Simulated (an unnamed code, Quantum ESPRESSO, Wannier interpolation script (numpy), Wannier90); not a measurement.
# Turning the moments of free-standing square Fe monolayer, spacing 2.822 A

The moments of free-standing square Fe monolayer, spacing 2.822 A are set along different axes. Does the Hall vector follow them, and does its size change?

Calculated with the unnamed code; PBEsol, plane waves, spinors with spin–orbit coupling; Wannier interpolation.

**1. The structure**

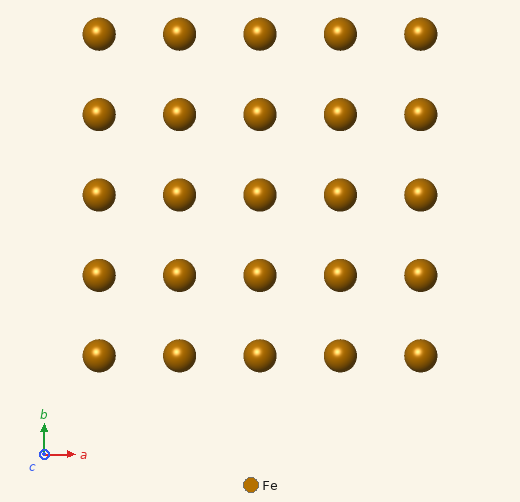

The starting structure, seen from above (iron orange). 4×4×1 cells are drawn. Some periodic images of atoms are drawn too.

The cell holds 1 atom: 1 Fe. Cell: a = 2.822 Å, b = 2.822 Å, c = 14.000 Å, α = 90.0°, β = 90.0°, γ = 90.0°. model lattice. Vacuum lies along c.

 

**2. The state with spin–orbit coupling, the unnamed code**

Without spin–orbit coupling the anomalous Hall conductivity of a collinear magnet vanishes, so the run uses two-component states. It also sets the energy scale for the windows of the Wannier step. With the coupling on, the direction of the moments lowers the symmetry and decides which components may be finite. A path through the zone is solved too, as a test for the model.

Starting order: parallel moments, majority spin along (0.00, 0.00, 1.00).

Contents of input.yaml:

```yaml
crystal:
  lattice:
    - [2.822, 0.0, 0.0]
    - [0.0, 2.822, 0.0]
    - [0.0, 0.0, 14.0]
  atoms:
    - { symbol: Fe, position: [0.0, 0.0, 0.5], spin: 2.8, spin_axis: [0.0, 0.0, 1.0] }
kpoints:
  mp_grid: { grid: [7, 7, 1] }
  band_path:
    path: [[0.0, 0.0, 0.0], [0.0, 0.5, 0.0], [0.5, 0.5, 0.0], [0.0, 0.0, 0.0]]
    npoints: 15
scf:
  occupations: { method: fermi_dirac, width: 0.05 }
  n_extra_bands: 12
  max_iter: 120
hamiltonian:
  xc: pbesol
  pseudopotentials: { kind: nc_fr }
magnetization:
  noncollinear: true
  spin_orbit: true
basis:
  ecutwfc: 980.0
output:
  write_bands: true
  eigenvalues: true
checkpoint:
  write: ck
```

Launch:

```sh
dft run input.yaml --threads 2 --pin off --max-ram 6144MiB --backend cpu --events-out ev --progress --plain --runs-dir out
```

Numbers of over 12 decimals in the logs are rounded to 6 here.

Output:

```text
Warning: basis.ecutwfc = 980 eV is below the records' recommended 1224.512381 eV, and the density's cutoff is lower with it unless basis.ecutrho_ratio is high enough to keep the records' density cutoff: compare with a run at a higher cutoff
scf.n_extra_bands = 12 over 16 filled bands (N_el = 16.0): the run solves 28 bands
Engine: dft, aarch64-unknown-linux-gnu
Pseudopotentials: kind: nc_fr
[...]
k-point 0: bands = [... 12 lower, -3.8410, -3.7763, -3.4648, -2.3448, -1.3412, -1.0667, -0.7494, -0.6972, ... 8 higher]
  k-point 1: bands = [... 12 lower, -4.0354, -3.7922, -3.5662, -2.2153, -1.3060, -1.2308, -0.6483, -0.5520, ... 8 higher]
  k-point 2: bands = [... 12 lower, -3.8491, -3.7635, -3.7555, -1.8688, -1.7577, -0.9609, -0.6052, -0.3019, ... 8 higher]
  k-point 9: bands = [... 12 lower, -2.9188, -2.3230, -1.6167, -1.5384, -0.4530, -0.0844, 1.4397, 2.0825, ... 8 higher]
[key lines of the parts left out:]
SCF converged after 12 iterations
Magnetization: |M| = 3.2386 μB,  M = (+0.0000, -0.0000, +3.2386) μB
Free energy (F): -3403.688203 eV
Fermi energy:    -1.484790 eV
```

It took 39 s on 2 threads of Arm Neoverse V2, shared host; peak memory 0.81 GiB.

This step gave:

| Item | Value |
| --- | --- |
| Fermi energy | -1.485 eV |
| magnetization | 3.239 μB |

The run ends ferromagnetic, in the typed pattern.

The cutoff lies under the one recommended for these potentials, to save time; total energies need not be converged at it.

**3. Overlaps and projections**

Hall sums need up to millions of k-points, far too many to solve directly. Wannier functions carry the Hamiltonian from a coarse mesh to any point. States in the frozen window are kept exactly on the mesh, and the wide outer window gives the s and p orbitals states to project on.

Trial orbitals: Fe 4s, Fe 4p and Fe 3d (18 spinor functions). The windows are counted from the Fermi energy of the run before: outer to 38.0 eV above it, frozen to 3.0 eV.

input.yaml, the sections that differ from step 2:

```yaml
kpoints:
  mp_grid: { grid: [7, 7, 1] }
checkpoint:
  read: ck
  post_process_only: true
output:
  wannier:
    kmesh: [5, 5, 1]
    projections:
      - { species: Fe, l: s, shell: 4 }
      - { species: Fe, l: p, shell: 4 }
      - { species: Fe, l: d, shell: 3 }
    seedname: w
    disentanglement:
      window: [-6.39, 36.52]
      frozen_window: [-6.39, 1.52]
      conv_tol: 1.0e-07
      mix: 0.5
    minimise: true
    conv_tol: 1.0e-05
    max_iter: 1500
    write_tb: true
    ahc: { kmesh: [15, 15, 1], sigma_tolerance_s_per_cm: 10.0 }
# crystal, scf, hamiltonian, magnetization, basis: as in step 2
```

Output:

```text
[...]
Fe: the file doesn't list 4p, so it is added from the neutral free atom
[...]
Crystal: 1 atoms, lattice volume = 111.492 Å³
Basis set: ecut = 980 eV, 7727 PW (Γ)
Bands: 28, of which v1, the nominal top of the filled ones, is band 16 counted from 1 (15 counted from 0)
Symmetry: 8 space group operations + 8 with time reversal
[...]
k-points: 10 of 49 (time reversal used)
[...]
Wannier search: line search 1 of at most 1500: gauge-dependent spread (as the search counts it) 9.0078110 Å², largest recent change 2.2e0 Å² and fall left 3.4e-2 Å² against conv_tol 1.0e-5 Å², 0 stops escaped
WARN: <dir> by an estimate from the overlaps, the levels of the selected subspace lie 0.033 eV from the frozen bands on average, midway between mesh points. Up to 0.02 eV counts as a good interpolation. More projections, another frozen window or a finer output.wannier.kmesh can bring them closer
[key lines of the parts left out:]
Magnetization: |M| = 3.2386 μB,  M = (+0.0000, +0.0000, +3.2386) μB
Free energy (F): -3403.688203 eV
Fermi energy:    -1.484790 eV
```

The job ended after 5.2 min (2 threads; peak memory 2 GiB; 10 min of CPU time).

This step gave:

```yaml
gauge_invariant_spread: 14.86 Å²
total_spread: 18.88 Å²
line_searches_of_the_spread: 54
subspace_iterations: 59
mean_miss_of_frozen_states_between_mesh_points: 0.03331 eV
```

The run warns that some states missed the solver's threshold; the test on the path below shows whether that reached the model.

**4. Interpolation on dense meshes**

Now the model is summed over the zone. Several meshes show the convergence; the finer ones use the symmetry of the state to skip equivalent points.

A script picks the subspace from the projections, lowers the spread by a short descent, and takes spin and orbital operators from the orthonormalised projections. Pairs of states closer than 0.02 eV are damped in the spin and orbital sums (the key broadening serves the optics alone). Meshes are rounded to multiples of the Wannier mesh, and the results are averaged over the point group, which imposes its zeros and equalities. The tops of the windows are set anew from the energies on the Wannier mesh. The cell holds 14.0 Å along the normal, vacuum included. Logs give S/cm of that cell; tables and results give the sheet's conductance, and components with a current or field along the normal have no meaning. The axis is that of the majority spin, which the programs print as a positive magnetization.

Contents of berry.in:

```
seed = w
model = projections
fermi_energy = -1.48479
temperature = 300
threads = 2
electrons = 8
moments = 0.000 -0.000 2.999
meshes = 60 60 1  125 125 1  185 185 1
reduce_mesh = true
outer_window = -6.39 35.96
frozen_window = -6.39 1.52
subspace_iterations = 15
spread_steps = 150
start = atomic
broadening = 0.1
plane = -0.5 -0.5 -0.0  1 0 0  0 1 0
plane_points = 61
node_window = 0.2
node_mesh = 14
tight_binding_limit = true
bands_file = bands.tsv
path = 0 0 0  0 0.5 0  0.5 0.5 0  0 0 0
check_window = 1.5
```

Launch:

```sh
python berry.py berry.in
```

Output:

```text
Wannier interpolation of Berry-phase quantities

 bands 138, functions 18, k-points 25 (5 5 1), neighbours 6
 states in the outer window: 104 to 129; frozen: 12 to 14
 subspace: Omega_I = 14.6631 A^2 after 15 iterations; least singular value of the projections 1.56e-01; spread descent 42 steps; share on the trial orbitals 0.9661
 total spread 23.4622 A^2
   n      centre (A)                     spread (A^2)
   1    0.0000    0.0000    7.0002     1.9106
   2    0.0000    0.0000    6.9998     1.9440
   3    0.0000    0.0000    6.9997     3.0252
   4    0.0000    0.0000    7.0002     3.2644
   5    0.0000    0.0000    7.0000     1.8468
   6    0.0000    0.0000    7.0000     1.9409
[...]
sums are averaged over 16 operations of the point group (8 with time reversal)
 Fermi level of the model for 8 electrons at 300 K: -1.5141 eV (-29 meV from the typed one)

 bands on the path within 1.5 eV of the Fermi level: miss against the run's own, r.m.s. 42.2 meV, largest 308 meV (533 levels)
 model ready after 3 s

 anomalous Hall conductivity at the Fermi level (S/cm)
   mesh            T = 0: yz          zx          xy    |  T: yz          zx          xy       seconds   points summed
   60   60    1          0.0         0.0      -168.2  |         0.0         0.0      -184.2       0.9      3600
  125  125    1          0.0         0.0      -170.8  |         0.0         0.0      -184.3       0.6      2275
  185  185    1          0.0         0.0      -169.4  |         0.0         0.0      -184.1       1.2      4750
 mesh 60 60 1: spin Hall z:xy x:yz y:zx     -85.9       0.3       4.9; orbital     553.6     -20.5      92.0; Nernst   0.000   0.000  -1.065
 mesh 125 125 1: spin Hall z:xy x:yz y:zx     -85.8       0.3       4.7; orbital     553.6     -20.5      91.9; Nernst   0.000   0.000  -1.078
 mesh 185 185 1: spin Hall z:xy x:yz y:zx     -85.7       0.3       4.6; orbital     553.3     -20.6      92.0; Nernst   0.000   0.000  -1.074
 without the off-diagonal position elements, mesh 125 125 1, at T:         0.0         0.0      -182.3
 largest part removed by the averaging on the shifted mesh 60 60 1 (noise of model and mesh): ahc 0, shc 0, ohc 0

 at the Fermi level, T = 300 K: states below 8.000, density of states 2.441 /eV a cell
 anomalous Nernst conductivity yz zx xy (A/(m K)):     0.000     0.000    -1.074
 plasma energies xx yy zz (eV):    3.555    3.555    0.000
 spin moment of the model (muB):    0.000    0.000    3.284
 orbital moment about the atoms (muB):   0.0000   0.0000   0.1566
 spin Hall conductivity ((hbar/e) S/cm); rows current, columns field
   x         0.0        0.0        0.0
             0.0        0.0        0.3
             0.0       -4.6        0.0
   y         0.0        0.0       -0.3
             0.0        0.0        0.0
             4.6        0.0        0.0
   z         0.0      -85.7        0.0
            85.7        0.0        0.0
             0.0        0.0        0.0
 orbital (atom-centred) Hall conductivity ((hbar/e) S/cm); rows current, columns field
   x         0.0        0.0        0.0
             0.0        0.0      -20.6
             0.0      -92.0        0.0
   y         0.0        0.0       20.6
             0.0        0.0        0.0
            92.0        0.0        0.0
   z         0.0      553.3        0.0
          -553.3        0.0        0.0
             0.0        0.0        0.0
[...]
curvature map on 61 x 61 points: largest |Omega| x y z (A^2)        0.0        0.0       16.1

 touching points of neighbouring bands within 0.2 eV: 5 found (0 s; the search isn't exhaustive)
    k (fractional)              lower band  E-EF (eV)  Chern number
  -0.4177   0.1560   0.0000        8       0.030 line or unresolved
   0.1560  -0.4177   0.0000        8       0.030 line or unresolved
  -0.2754   0.1720   0.0000        8      -0.167 line or unresolved
   0.1719  -0.2754   0.0000        8      -0.167 line or unresolved
   0.2383   0.2356   0.0000        8      -0.085 line or unresolved

 done after 7 s
```

Elapsed: 7.4 s, on 2 threads; peak memory 0.26 GiB.

Counting electrons on the dense mesh moves the Fermi energy by -29 meV from the typed one; the mesh and smearing of the self-consistent run and the miss of the model all enter. All sums of the script use the moved value.

The model follows the run's bands within 1.5 eV of the Fermi energy to 42 meV r.m.s. and 308 meV at worst, inside the 50 and 400 meV that were set as limits.

On the meshes from coarse to fine the Hall conductance at 300 K reads -0.666, -0.666 and -0.665 e²/h. The last step changes it by under 1 %, so at the Fermi energy the sum has settled for this model.

On the meshes from coarse to fine the spin Hall component z:xy at 300 K reads -0.310, -0.310 and -0.310 (hbar/e) e²/h. The last step changes it by under 1 %, so at the Fermi energy the sum has settled for this model.

T = 300 K, mesh [185, 185, 1]. The anomalous Hall conductivity, xy by shift of the Fermi energy, zero at the neutral filling:

| shift of the Fermi energy (eV) | anomalous Hall conductivity, xy (e²/h) |
| --- | --- |
| -1.4 | -0.0810 |
| -1.2 | -0.079 |
| -1.0 | -0.089 |
| -0.8 | -0.117 |
| -0.6 | -0.179 |
| -0.4 | -0.385 |
| -0.2 | -1.24 |
| 0.0 | -0.665 |
| 0.2 | -0.131 |
| 0.4 | -0.04 |
| 0.6 | 0.0230 |
| 0.8 | 0.097 |
| 1.0 | 0.139 |
| 1.2 | 0.126 |
| 1.4 | 0.0100 |

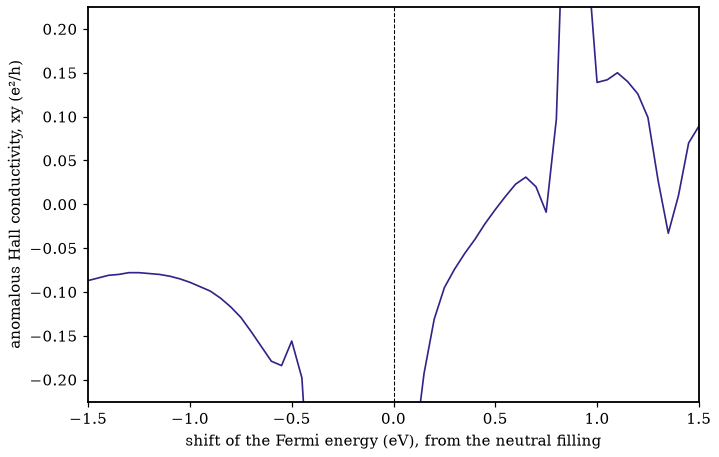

Anomalous Hall conductivity, xy, plotted against shift of the Fermi energy.

T = 300 K, mesh [185, 185, 1]. The spin Hall conductivity, z:xy by shift of the Fermi energy, zero at the neutral filling:

| shift of the Fermi energy (eV) | spin Hall conductivity, z:xy ((hbar/e) e²/h) |
| --- | --- |
| -1.4 | 0.0230 |
| -1.2 | 0.0100 |
| -1.0 | -0.005 |
| -0.8 | -0.026 |
| -0.6 | -0.0720 |
| -0.4 | -0.262 |
| -0.2 | -0.648 |
| 0.0 | -0.310 |
| 0.2 | -0.095 |
| 0.4 | -0.026 |
| 0.6 | 0.00900 |
| 0.8 | 0.048 |
| 1.0 | 0.102 |
| 1.2 | 0.071 |
| 1.4 | 0.0830 |

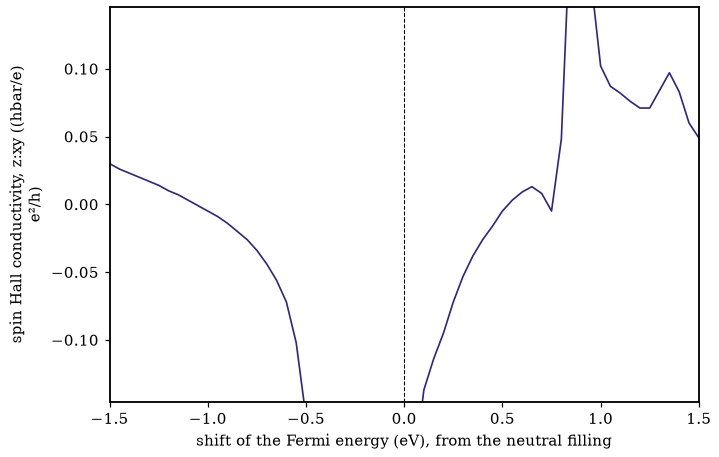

Spin Hall conductivity, z:xy against shift of the Fermi energy.

**5. SCF on spinors, the unnamed code**

The moments are set along another axis, and the chain is run anew.

Starting order: parallel moments, majority spin along (1.00, 0.00, 0.00).

input.yaml, the sections that differ from step 3:

```yaml
crystal:
  lattice:
    - [2.822, 0.0, 0.0]
    - [0.0, 2.822, 0.0]
    - [0.0, 0.0, 14.0]
  atoms:
    - { symbol: Fe, position: [0.0, 0.0, 0.5], spin: 2.8, spin_axis: [1.0, 0.0, 0.0] }
kpoints:
  mp_grid: { grid: [7, 7, 1] }
  band_path:
    path: [[0.0, 0.0, 0.0], [0.0, 0.5, 0.0], [0.5, 0.5, 0.0], [0.0, 0.0, 0.0]]
    npoints: 15
output:
  write_bands: true
  eigenvalues: true
checkpoint:
  write: ck
# scf, hamiltonian, magnetization, basis: as in step 3
```

Launch:

```sh
dft run input.yaml --threads 2 --pin off --max-ram 6144MiB --backend cpu --events-out ev --progress --plain --runs-dir out
```

Output:

```text
[...]
Crystal: 1 atoms, lattice volume = 111.492 Å³
Basis set: ecut = 980 eV, 7727 PW (Γ)
Bands: 28, of which v1, the nominal top of the filled ones, is band 16 counted from 1 (15 counted from 0)
Symmetry: 4 space group operations + 4 with time reversal
[...]
k-points: 16 of 49
Projection manifold: j_resolved (fully-relativistic pseudo-atomic orbitals)
[...]
k-point 0: bands = [... 12 lower, -3.8147, -3.8036, -3.4695, -2.3434, -1.3460, -1.0675, -0.7485, -0.6681, ... 8 higher]
  k-point 1: bands = [... 12 lower, -4.0252, -3.8038, -3.5696, -2.2141, -1.3196, -1.2176, -0.6511, -0.5526, ... 8 higher]
  k-point 2: bands = [... 12 lower, -3.8314, -3.8067, -3.7424, -1.8690, -1.7573, -0.9602, -0.6091, -0.3007, ... 8 higher]
  k-point 15: bands = [... 12 lower, -2.9274, -2.3180, -1.6078, -1.5498, -0.4529, -0.0857, 1.4384, 2.0821, ... 8 higher]
[key lines of the parts left out:]
SCF converged after 12 iterations
Magnetization: |M| = 3.2411 μB,  M = (+3.2411, -0.0000, +0.0000) μB
Free energy (F): -3403.687678 eV
Fermi energy:    -1.487909 eV
```

The job ended after 45 s (2 threads; peak memory 0.83 GiB; 89 s of CPU time).

Read from the output:

| Quantity | Value |
| --- | --- |
| Fermi energy | -1.488 eV |
| magnetization | 3.241 μB |

The run ends ferromagnetic, in the typed pattern.

(Part 1 of 2 ends here.)

[Logs and program files are shortened in this print: banners, set-up blocks, solver, clock and traceback lines can be left out without a mark of their own.]

[Logs are printed without paths, hosts, clocks, repeated set-up lines and the standing remarks that a program may print on its own settings, such as how far it seeks lower states.]

[Hosts, paths, dates, database ids (printed as entryN), source tags and the programs' standing remarks are cut or masked in the printed files.]

[Where a cell is said to come from a database of computed structures, the database is the Materials Project.]

[Lattice constants of own cells that a recipe calls measured were typed without a cited source.]

[This study's Quantum ESPRESSO runs used version 7.5.]
